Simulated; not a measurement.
# Run report: Si2H6Cl2O, molecular dynamics (part 1 of 3)

Si2H6Cl2O, computed with RKS B3LYP-D4/def2-SVP.

It belongs to a series of runs on one base structure; here: dynamics from the highest image of the converged band. Figures and captions count atoms from 1; the log counts them from 0 in places.

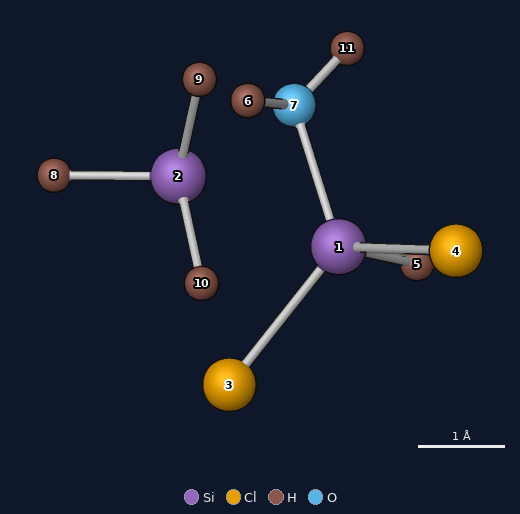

Figure 1. The input geometry (ball-and-stick view, seen at a tilt; atoms are numbered from 1 in the order of the input).

### Input file
```yaml
crystal:
  periodic: [false, false, false]
  atoms:
    - { symbol: Si, position_ang: [-0.831901, 0.908532, -0.322112] }
    - { symbol: Si, position_ang: [1.304376, -0.965682, -0.200753] }
    - { symbol: Cl, position_ang: [-1.099583, 0.198239, -2.265818] }
    - { symbol: Cl, position_ang: [0.629688, 2.358738, 0.04374] }
    - { symbol: H, position_ang: [-2.050015, 1.743979, -0.182686] }
    - { symbol: H, position_ang: [-0.285701, -0.618003, 0.943585] }
    - { symbol: O, position_ang: [-1.309678, -0.169943, 1.093255] }
    - { symbol: H, position_ang: [1.053893, -2.373278, -0.655682] }
    - { symbol: H, position_ang: [2.293476, -1.016172, 0.932016] }
    - { symbol: H, position_ang: [1.97175, -0.238113, -1.320386] }
    - { symbol: H, position_ang: [-1.676507, 0.171803, 1.934939] }
basis:
  gaussian: { orbitals: def2-SVP }
hamiltonian:
  xc: b3lyp
  dispersion: d4
md:
  timestep: 0.5
  n_steps: 85
  ensemble: nve
  temperature: 300.0
  initial_velocities: maxwell_boltzmann
  seed: 8458
```

Launch command:
```bash
dft run input.yaml --threads 2 --pin off --max-ram 3072MiB --backend cpu --events-out ev --progress --plain --runs-dir out
```

### Log
```
Engine: dft, x86_64-unknown-linux-gnu
Functional definition: B3LYP
  parameter a0 = 0.2
  parameter ax = 0.72
  parameter ac = 0.81
  exchange = (1 - a0 - ax)*slater_x + ax*b88_x + a0*exact_x
  correlation = (1 - ac)*vwn_rpa_c + ac*lyp_c
1165 factors; integrals over basis functions are off by at most 3.2e-4 eV
mean field evaluation 1: about -42929.8792 eV, gradient 4.2e1 eV
mean field evaluation 2: about -42924.5567 eV, gradient 6.9e1 eV
mean field evaluation 4: about -42933.3149 eV, gradient 2.3e0 eV
mean field evaluation 8: about -42933.3317 eV, gradient 2.5e-2 eV
mean field -42933.33169650 eV, -1577.7708385890 hartree, gradient 2.6e-5 eV, S^2 0.000000; 0 other end points of the search recorded, 0 dependent functions left out
the calculation of the forces begins
reference -42933.33197619 eV, -1577.7708488675 hartree; 38, 38 occupied and 78, 78 virtual orbitals, 1165 factors
md step     0: t =     0.00 fs  T =   300.0 K  F+E_penalty+E_count = -42933.88960200 eV  E_kin = 0.349002 eV  conserved = -42933.54060000 eV  (25 SCF iters)
these checks for a lower state are left out or cut short: starts, cluster_reference, orbital_swaps, neighbouring_geometries, increment
1165 factors; integrals over basis functions are off by at most 3.3e-4 eV
mean field evaluation 16: about -42933.3264 eV, gradient 9.2e-1 eV
mean field -42933.32979298 eV, -1577.7707686360 hartree, gradient 4.9e-5 eV, S^2 0.000000; 0 other end points of the search recorded, 0 dependent functions left out
the calculation of the forces begins
reference -42933.33007318 eV, -1577.7707789329 hartree; 38, 38 occupied and 78, 78 virtual orbitals, 1165 factors
md step     1: t =     0.50 fs  T =   298.4 K  F+E_penalty+E_count = -42933.88771210 eV  E_kin = 0.347105 eV  conserved = -42933.54060688 eV  (24 SCF iters, 3 dispersion substeps)
[... from here on the SCF iterations and repeated set-up lines of each step are left out, up to the last step ...]
md step     2: t =     1.00 fs  T =   293.7 K  F+E_penalty+E_count = -42933.88219926 eV  E_kin = 0.341621 eV  conserved = -42933.54057805 eV  (24 SCF iters, 3 dispersion substeps)
md step     3: t =     1.50 fs  T =   286.3 K  F+E_penalty+E_count = -42933.87360101 eV  E_kin = 0.333079 eV  conserved = -42933.54052168 eV  (24 SCF iters, 3 dispersion substeps)
md step     4: t =     2.00 fs  T =   277.2 K  F+E_penalty+E_count = -42933.86287307 eV  E_kin = 0.322420 eV  conserved = -42933.54045323 eV  (24 SCF iters, 3 dispersion substeps)
md step     5: t =     2.50 fs  T =   267.1 K  F+E_penalty+E_count = -42933.85114214 eV  E_kin = 0.310752 eV  conserved = -42933.54038974 eV  (24 SCF iters, 3 dispersion substeps)
md step     6: t =     3.00 fs  T =   257.1 K  F+E_penalty+E_count = -42933.83943095 eV  E_kin = 0.299085 eV  conserved = -42933.54034576 eV  (24 SCF iters, 3 dispersion substeps)
md step     7: t =     3.50 fs  T =   247.7 K  F+E_penalty+E_count = -42933.82843633 eV  E_kin = 0.288108 eV  conserved = -42933.54032795 eV  (25 SCF iters, 3 dispersion substeps)
md step     8: t =     4.00 fs  T =   239.0 K  F+E_penalty+E_count = -42933.81842299 eV  E_kin = 0.278088 eV  conserved = -42933.54033495 eV  (25 SCF iters, 3 dispersion substeps)
md step     9: t =     4.50 fs  T =   231.1 K  F+E_penalty+E_count = -42933.80925183 eV  E_kin = 0.268895 eV  conserved = -42933.54035682 eV  (25 SCF iters, 3 dispersion substeps)
md step    10: t =     5.00 fs  T =   223.6 K  F+E_penalty+E_count = -42933.80054017 eV  E_kin = 0.260162 eV  conserved = -42933.54037826 eV  (26 SCF iters, 3 dispersion substeps)
md step    11: t =     5.50 fs  T =   216.2 K  F+E_penalty+E_count = -42933.79190988 eV  E_kin = 0.251527 eV  conserved = -42933.54038294 eV  (26 SCF iters, 3 dispersion substeps)
md step    12: t =     6.00 fs  T =   208.8 K  F+E_penalty+E_count = -42933.78324666 eV  E_kin = 0.242887 eV  conserved = -42933.54036013 eV  (25 SCF iters, 3 dispersion substeps)
md step    13: t =     6.50 fs  T =   201.6 K  F+E_penalty+E_count = -42933.77486732 eV  E_kin = 0.234557 eV  conserved = -42933.54031047 eV  (26 SCF iters, 3 dispersion substeps)
md step    14: t =     7.00 fs  T =   195.4 K  F+E_penalty+E_count = -42933.76750825 eV  E_kin = 0.227261 eV  conserved = -42933.54024744 eV  (26 SCF iters, 3 dispersion substeps)
md step    15: t =     7.50 fs  T =   190.8 K  F+E_penalty+E_count = -42933.76211963 eV  E_kin = 0.221929 eV  conserved = -42933.54019031 eV  (26 SCF iters, 3 dispersion substeps)
md step    16: t =     8.00 fs  T =   188.6 K  F+E_penalty+E_count = -42933.75956499 eV  E_kin = 0.219411 eV  conserved = -42933.54015357 eV  (26 SCF iters, 3 dispersion substeps)
md step    17: t =     8.50 fs  T =   189.3 K  F+E_penalty+E_count = -42933.76039754 eV  E_kin = 0.220259 eV  conserved = -42933.54013858 eV  (26 SCF iters, 3 dispersion substeps)
md step    18: t =     9.00 fs  T =   193.2 K  F+E_penalty+E_count = -42933.76485353 eV  E_kin = 0.224724 eV  conserved = -42933.54012960 eV  (25 SCF iters, 3 dispersion substeps)
md step    19: t =     9.50 fs  T =   200.3 K  F+E_penalty+E_count = -42933.77308982 eV  E_kin = 0.232985 eV  conserved = -42933.54010501 eV  (25 SCF iters, 3 dispersion substeps)
md step    20: t =    10.00 fs  T =   211.0 K  F+E_penalty+E_count = -42933.78553538 eV  E_kin = 0.245489 eV  conserved = -42933.54004595 eV  (25 SCF iters, 3 dispersion substeps)
md step    21: t =    10.50 fs  T =   226.3 K  F+E_penalty+E_count = -42933.80320149 eV  E_kin = 0.263254 eV  conserved = -42933.53994714 eV  (25 SCF iters, 3 dispersion substeps)
md step    22: t =    11.00 fs  T =   247.6 K  F+E_penalty+E_count = -42933.82782054 eV  E_kin = 0.288006 eV  conserved = -42933.53981414 eV  (25 SCF iters, 3 dispersion substeps)
md step    23: t =    11.50 fs  T =   276.9 K  F+E_penalty+E_count = -42933.86178284 eV  E_kin = 0.322119 eV  conserved = -42933.53966401 eV  (25 SCF iters, 3 dispersion substeps)
md step    24: t =    12.00 fs  T =   316.6 K  F+E_penalty+E_count = -42933.90784557 eV  E_kin = 0.368322 eV  conserved = -42933.53952385 eV  (25 SCF iters, 3 dispersion substeps)
md step    25: t =    12.50 fs  T =   368.9 K  F+E_penalty+E_count = -42933.96862338 eV  E_kin = 0.429194 eV  conserved = -42933.53942964 eV  (25 SCF iters, 3 dispersion substeps)
md step    26: t =    13.00 fs  T =   435.4 K  F+E_penalty+E_count = -42934.04595973 eV  E_kin = 0.506532 eV  conserved = -42933.53942774 eV  (25 SCF iters, 3 dispersion substeps)
md step    27: t =    13.50 fs  T =   516.4 K  F+E_penalty+E_count = -42934.14029170 eV  E_kin = 0.600716 eV  conserved = -42933.53957532 eV  (25 SCF iters, 3 dispersion substeps)
md step    28: t =    14.00 fs  T =   610.3 K  F+E_penalty+E_count = -42934.24994870 eV  E_kin = 0.710001 eV  conserved = -42933.53994778 eV  (25 SCF iters, 3 dispersion substeps)
md step    29: t =    14.50 fs  T =   713.1 K  F+E_penalty+E_count = -42934.37020000 eV  E_kin = 0.829573 eV  conserved = -42933.54062674 eV  (25 SCF iters, 3 dispersion substeps)
md step    30: t =    15.00 fs  T =   817.0 K  F+E_penalty+E_count = -42934.49217422 eV  E_kin = 0.950497 eV  conserved = -42933.54167725 eV  (25 SCF iters, 3 dispersion substeps)
md step    31: t =    15.50 fs  T =   910.3 K  F+E_penalty+E_count = -42934.60211571 eV  E_kin = 1.059029 eV  conserved = -42933.54308687 eV  (25 SCF iters, 3 dispersion substeps)
md step    32: t =    16.00 fs  T =   977.5 K  F+E_penalty+E_count = -42934.68188417 eV  E_kin = 1.137219 eV  conserved = -42933.54466493 eV  (25 SCF iters, 3 dispersion substeps)
md step    33: t =    16.50 fs  T =  1002.5 K  F+E_penalty+E_count = -42934.71219666 eV  E_kin = 1.166286 eV  conserved = -42933.54591105 eV  (25 SCF iters, 3 dispersion substeps)
md step    34: t =    17.00 fs  T =   975.0 K  F+E_penalty+E_count = -42934.68031351 eV  E_kin = 1.134307 eV  conserved = -42933.54600695 eV  (24 SCF iters, 3 dispersion substeps)
md step    35: t =    17.50 fs  T =   900.6 K  F+E_penalty+E_count = -42934.59184045 eV  E_kin = 1.047669 eV  conserved = -42933.54417169 eV  (24 SCF iters, 3 dispersion substeps)
md step    36: t =    18.00 fs  T =   808.3 K  F+E_penalty+E_count = -42934.48085812 eV  E_kin = 0.940337 eV  conserved = -42933.54052102 eV  (24 SCF iters, 3 dispersion substeps)
md step    37: t =    18.50 fs  T =   747.3 K  F+E_penalty+E_count = -42934.40613784 eV  E_kin = 0.869352 eV  conserved = -42933.53678599 eV  (25 SCF iters, 3 dispersion substeps)
md step    38: t =    19.00 fs  T =   764.3 K  F+E_penalty+E_count = -42934.42467838 eV  E_kin = 0.889146 eV  conserved = -42933.53553258 eV  (24 SCF iters, 3 dispersion substeps)
md step    39: t =    19.50 fs  T =   874.4 K  F+E_penalty+E_count = -42934.55506070 eV  E_kin = 1.017209 eV  conserved = -42933.53785171 eV  (25 SCF iters, 3 dispersion substeps)
md step    40: t =    20.00 fs  T =  1048.9 K  F+E_penalty+E_count = -42934.76236353 eV  E_kin = 1.220187 eV  conserved = -42933.54217630 eV  (26 SCF iters, 3 dispersion substeps)
md step    41: t =    20.50 fs  T =  1233.0 K  F+E_penalty+E_count = -42934.98028527 eV  E_kin = 1.434380 eV  conserved = -42933.54590501 eV  (24 SCF iters, 3 dispersion substeps)
md step    42: t =    21.00 fs  T =  1376.4 K  F+E_penalty+E_count = -42935.14885768 eV  E_kin = 1.601277 eV  conserved = -42933.54758039 eV  (25 SCF iters, 3 dispersion substeps)
md step    43: t =    21.50 fs  T =  1452.7 K  F+E_penalty+E_count = -42935.23730851 eV  E_kin = 1.689984 eV  conserved = -42933.54732490 eV  (25 SCF iters, 3 dispersion substeps)
md step    44: t =    22.00 fs  T =  1459.8 K  F+E_penalty+E_count = -42935.24420741 eV  E_kin = 1.698226 eV  conserved = -42933.54598160 eV  (25 SCF iters, 3 dispersion substeps)
md step    45: t =    22.50 fs  T =  1411.2 K  F+E_penalty+E_count = -42935.18605103 eV  E_kin = 1.641740 eV  conserved = -42933.54431121 eV  (25 SCF iters, 3 dispersion substeps)
md step    46: t =    23.00 fs  T =  1326.7 K  F+E_penalty+E_count = -42935.08609664 eV  E_kin = 1.543371 eV  conserved = -42933.54272561 eV  (25 SCF iters, 3 dispersion substeps)
md step    47: t =    23.50 fs  T =  1226.1 K  F+E_penalty+E_count = -42934.96776003 eV  E_kin = 1.426388 eV  conserved = -42933.54137155 eV  (25 SCF iters, 3 dispersion substeps)
md step    48: t =    24.00 fs  T =  1127.4 K  F+E_penalty+E_count = -42934.85181023 eV  E_kin = 1.311534 eV  conserved = -42933.54027636 eV  (25 SCF iters, 3 dispersion substeps)
md step    49: t =    24.50 fs  T =  1045.2 K  F+E_penalty+E_count = -42934.75540185 eV  E_kin = 1.215954 eV  conserved = -42933.53944771 eV  (25 SCF iters, 3 dispersion substeps)
md step    50: t =    25.00 fs  T =   990.8 K  F+E_penalty+E_count = -42934.69153600 eV  E_kin = 1.152625 eV  conserved = -42933.53891102 eV  (25 SCF iters, 3 dispersion substeps)
md step    51: t =    25.50 fs  T =   971.2 K  F+E_penalty+E_count = -42934.66852303 eV  E_kin = 1.129825 eV  conserved = -42933.53869805 eV  (25 SCF iters, 3 dispersion substeps)
md step    52: t =    26.00 fs  T =   989.2 K  F+E_penalty+E_count = -42934.68960187 eV  E_kin = 1.150770 eV  conserved = -42933.53883138 eV  (25 SCF iters, 3 dispersion substeps)
md step    53: t =    26.50 fs  T =  1043.1 K  F+E_penalty+E_count = -42934.75278232 eV  E_kin = 1.213478 eV  conserved = -42933.53930460 eV  (25 SCF iters, 3 dispersion substeps)
md step    54: t =    27.00 fs  T =  1126.8 K  F+E_penalty+E_count = -42934.85093936 eV  E_kin = 1.310859 eV  conserved = -42933.54008061 eV  (25 SCF iters, 3 dispersion substeps)
md step    55: t =    27.50 fs  T =  1230.2 K  F+E_penalty+E_count = -42934.97222206 eV  E_kin = 1.431118 eV  conserved = -42933.54110381 eV  (24 SCF iters, 3 dispersion substeps)
md step    56: t =    28.00 fs  T =  1339.7 K  F+E_penalty+E_count = -42935.10085150 eV  E_kin = 1.558539 eV  conserved = -42933.54231236 eV  (25 SCF iters, 3 dispersion substeps)
md step    57: t =    28.50 fs  T =  1439.5 K  F+E_penalty+E_count = -42935.21829940 eV  E_kin = 1.674659 eV  conserved = -42933.54364088 eV  (25 SCF iters, 3 dispersion substeps)
md step    58: t =    29.00 fs  T =  1512.7 K  F+E_penalty+E_count = -42935.30478187 eV  E_kin = 1.759803 eV  conserved = -42933.54497851 eV  (24 SCF iters, 3 dispersion substeps)
md step    59: t =    29.50 fs  T =  1543.2 K  F+E_penalty+E_count = -42935.34138523 eV  E_kin = 1.795318 eV  conserved = -42933.54606679 eV  (25 SCF iters, 3 dispersion substeps)
md step    60: t =    30.00 fs  T =  1519.4 K  F+E_penalty+E_count = -42935.31398975 eV  E_kin = 1.767588 eV  conserved = -42933.54640194 eV  (24 SCF iters, 3 dispersion substeps)
md step    61: t =    30.50 fs  T =  1440.3 K  F+E_penalty+E_count = -42935.22088288 eV  E_kin = 1.675532 eV  conserved = -42933.54535095 eV  (25 SCF iters, 3 dispersion substeps)
md step    62: t =    31.00 fs  T =  1323.4 K  F+E_penalty+E_count = -42935.08225919 eV  E_kin = 1.539621 eV  conserved = -42933.54263777 eV  (25 SCF iters, 3 dispersion substeps)
md step    63: t =    31.50 fs  T =  1207.0 K  F+E_penalty+E_count = -42934.94308268 eV  E_kin = 1.404098 eV  conserved = -42933.53898511 eV  (24 SCF iters, 3 dispersion substeps)
md step    64: t =    32.00 fs  T =  1138.5 K  F+E_penalty+E_count = -42934.86066309 eV  E_kin = 1.324482 eV  conserved = -42933.53618127 eV  (25 SCF iters, 3 dispersion substeps)
md step    65: t =    32.50 fs  T =  1153.5 K  F+E_penalty+E_count = -42934.87780997 eV  E_kin = 1.341870 eV  conserved = -42933.53594011 eV  (24 SCF iters, 3 dispersion substeps)
md step    66: t =    33.00 fs  T =  1254.9 K  F+E_penalty+E_count = -42934.99825858 eV  E_kin = 1.459906 eV  conserved = -42933.53835284 eV  (25 SCF iters, 3 dispersion substeps)
md step    67: t =    33.50 fs  T =  1412.8 K  F+E_penalty+E_count = -42935.18532906 eV  E_kin = 1.643518 eV  conserved = -42933.54181079 eV  (24 SCF iters, 3 dispersion substeps)
md step    68: t =    34.00 fs  T =  1581.9 K  F+E_penalty+E_count = -42935.38483899 eV  E_kin = 1.840338 eV  conserved = -42933.54450105 eV  (24 SCF iters, 3 dispersion substeps)
md step    69: t =    34.50 fs  T =  1724.6 K  F+E_penalty+E_count = -42935.55194782 eV  E_kin = 2.006317 eV  conserved = -42933.54563086 eV  (24 SCF iters, 3 dispersion substeps)
md step    70: t =    35.00 fs  T =  1821.3 K  F+E_penalty+E_count = -42935.66421497 eV  E_kin = 2.118786 eV  conserved = -42933.54542919 eV  (23 SCF iters, 3 dispersion substeps)
md step    71: t =    35.50 fs  T =  1869.8 K  F+E_penalty+E_count = -42935.71972035 eV  E_kin = 2.175209 eV  conserved = -42933.54451183 eV  (25 SCF iters, 3 dispersion substeps)
md step    72: t =    36.00 fs  T =  1878.5 K  F+E_penalty+E_count = -42935.72867916 eV  E_kin = 2.185278 eV  conserved = -42933.54340090 eV  (24 SCF iters, 3 dispersion substeps)
md step    73: t =    36.50 fs  T =  1859.6 K  F+E_penalty+E_count = -42935.70571653 eV  E_kin = 2.163332 eV  conserved = -42933.54238437 eV  (25 SCF iters, 3 dispersion substeps)
md step    74: t =    37.00 fs  T =  1825.6 K  F+E_penalty+E_count = -42935.66530930 eV  E_kin = 2.123740 eV  conserved = -42933.54156952 eV  (24 SCF iters, 3 dispersion substeps)
md step    75: t =    37.50 fs  T =  1787.0 K  F+E_penalty+E_count = -42935.61981669 eV  E_kin = 2.078843 eV  conserved = -42933.54097349 eV  (24 SCF iters, 3 dispersion substeps)
md step    76: t =    38.00 fs  T =  1751.9 K  F+E_penalty+E_count = -42935.57861653 eV  E_kin = 2.038034 eV  conserved = -42933.54058243 eV  (25 SCF iters, 3 dispersion substeps)
md step    77: t =    38.50 fs  T =  1725.3 K  F+E_penalty+E_count = -42935.54750545 eV  E_kin = 2.007151 eV  conserved = -42933.54035452 eV  (24 SCF iters, 3 dispersion substeps)
md step    78: t =    39.00 fs  T =  1709.6 K  F+E_penalty+E_count = -42935.52903922 eV  E_kin = 1.988812 eV  conserved = -42933.54022750 eV  (25 SCF iters, 3 dispersion substeps)
md step    79: t =    39.50 fs  T =  1705.4 K  F+E_penalty+E_count = -42935.52410632 eV  E_kin = 1.983947 eV  conserved = -42933.54015919 eV  (23 SCF iters, 3 dispersion substeps)
md step    80: t =    40.00 fs  T =  1713.2 K  F+E_penalty+E_count = -42935.53316727 eV  E_kin = 1.993029 eV  conserved = -42933.54013840 eV  (24 SCF iters, 3 dispersion substeps)
md step    81: t =    40.50 fs  T =  1733.1 K  F+E_penalty+E_count = -42935.55638136 eV  E_kin = 2.016224 eV  conserved = -42933.54015722 eV  (24 SCF iters, 3 dispersion substeps)
md step    82: t =    41.00 fs  T =  1765.0 K  F+E_penalty+E_count = -42935.59346091 eV  E_kin = 2.053255 eV  conserved = -42933.54020626 eV  (25 SCF iters, 3 dispersion substeps)
md step    83: t =    41.50 fs  T =  1808.2 K  F+E_penalty+E_count = -42935.64385679 eV  E_kin = 2.103577 eV  conserved = -42933.54027973 eV  (24 SCF iters, 3 dispersion substeps)
md step    84: t =    42.00 fs  T =  1862.4 K  F+E_penalty+E_count = -42935.70705512 eV  E_kin = 2.166654 eV  conserved = -42933.54040065 eV  (24 SCF iters, 3 dispersion substeps)
these checks for a lower state are left out or cut short: starts, cluster_reference, orbital_swaps, neighbouring_geometries, increment
1165 factors; integrals over basis functions are off by at most 4.8e-4 eV
mean field -42935.25653629 eV, -1577.8415751466 hartree, gradient 4.6e-5 eV, S^2 0.000000; 0 other end points of the search recorded, 0 dependent functions left out
the calculation of the forces begins
reference -42935.25682921 eV, -1577.8415859112 hartree; 38, 38 occupied and 78, 78 virtual orbitals, 1165 factors
1165 factors; integrals over basis functions are off by at most 4.8e-4 eV
mean field evaluation 512: about -42935.2315 eV, gradient 2.9e0 eV
mean field -42935.25653629 eV, -1577.8415751466 hartree, gradient 4.6e-5 eV, S^2 0.000000; 1 other end points of the search recorded, 0 dependent functions left out
the calculation of the forces begins
reference -42935.25682921 eV, -1577.8415859112 hartree; 38, 38 occupied and 78, 78 virtual orbitals, 1165 factors
md step    85: t =    42.50 fs  T =  1926.8 K  F+E_penalty+E_count = -42935.78212725 eV  E_kin = 2.241490 eV  conserved = -42933.54063729 eV  (24 SCF iters, 3 dispersion substeps)
```

The B3LYP-D4/def2-SVP dynamics run behind this (11 atoms in its input) needed 3.3 min (wall time) on 2 threads of Intel Xeon 6975P-C (Granite Rapids), with a peak memory of 0.31 GiB. The host was shared, and the program was a development build.
